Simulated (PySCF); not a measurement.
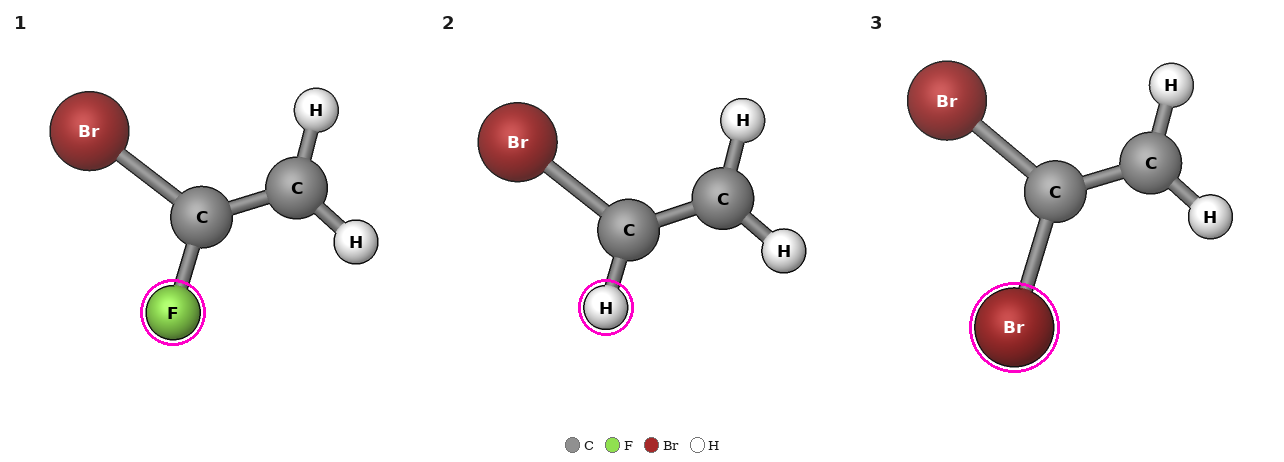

3 molecules with one skeleton, seen from the same side and at one scale; the atom that differs is circled. Each species is neutral and a spin singlet. Computed geometries: GFN2-xTB optimisations, one conformation each. Properties computed with PySCF 2.14.0.

One atom differs, called X below: F in panel 1, H in panel 2, Br in panel 3. Their formulas are C2H2BrF (`C=C(F)Br`), C2H3Br (`C=CBr`), C2H2Br2 (`C=C(Br)Br`).

### Rank them by the Hirshfeld charge of X, lowest first (PBE0/pcSseg-1).

1 (F), 3 (Br), 2 (H).

### Rank them by the length of X–C, lowest first (GFN2-xTB).

2 (H), 1 (F), 3 (Br).

Give the values. With GFN2-xTB: length of X–C (Å), angle X–C–Br (°). With PBE0/pcSseg-1: dipole moment (D), HOMO energy (Kohn–Sham orbital) (eV), HOMO–LUMO gap (eV), Hirshfeld charge of X (e).

```tsv
quantity	1 (F)	2 (H)	3 (Br)
length of X–C (Å)	1.330	1.078	1.894
angle X–C–Br (°)	111.7	112.6	113.9
dipole moment (D)	1.34	1.48	1.32
HOMO energy (Kohn–Sham orbital) (eV)	−7.66	−7.46	−7.55
HOMO–LUMO gap (eV)	7.54	7.19	6.65
Hirshfeld charge of X (e)	−0.07	0.06	0.00
```

The geometry is semi-empirical. Around Br such bond lengths and angles can be off by a tenth of an ångström or more and by several degrees, and values that hang on the shape move with them.

Cost: 4 timed runs behind this (inputs of 6 atoms) took 4.6 to 9.8 s of wall time each, on one thread (processor not recorded).
